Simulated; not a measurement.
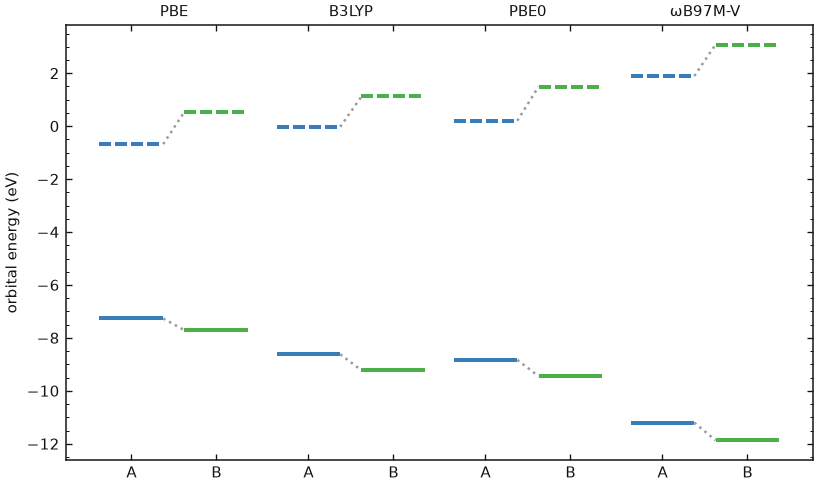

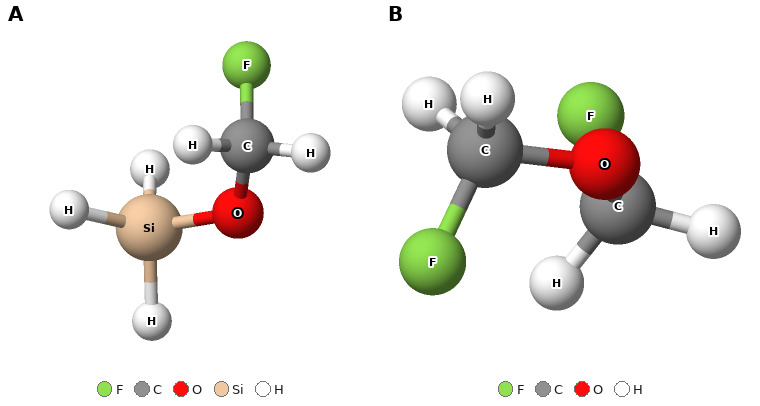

One change: A, CH₅FOSi (SMILES FCO[SiH3]), becomes B, C₂H₄F₂O (SMILES FCOCF). SiH₃ on O is replaced by CH₂F (bound through C). HOMO (solid) and LUMO (dashed) computed in def2-TZVPP at PBE0-D4/def2-TZVP geometries, both minima by their frequencies, gas phase. Empty levels above zero depend strongly on the basis.

Q: What does the change do to HOMO and LUMO?

A: PBE: the HOMO falls by 0.44 eV, the LUMO rises by 1.22 eV, and the separation goes from 6.59 to 8.26 eV. B3LYP: the HOMO falls by 0.61 eV, the LUMO rises by 1.14 eV, and the separation goes from 8.60 to 10.35 eV. PBE0: the HOMO falls by 0.62 eV, the LUMO rises by 1.29 eV, and the separation goes from 9.03 to 10.94 eV. ωB97M-V: the HOMO falls by 0.67 eV, the LUMO rises by 1.19 eV, and the separation goes from 13.09 to 14.95 eV.

Q: Do the functionals agree on the effect?

A: They agree on the direction for both levels; the HOMO shift lies between −0.67 and −0.44 eV and the LUMO shift between 1.14 and 1.29 eV, while the separations themselves differ by up to 6.7 eV between functionals.

Caveats: one conformer of each flexible molecule.
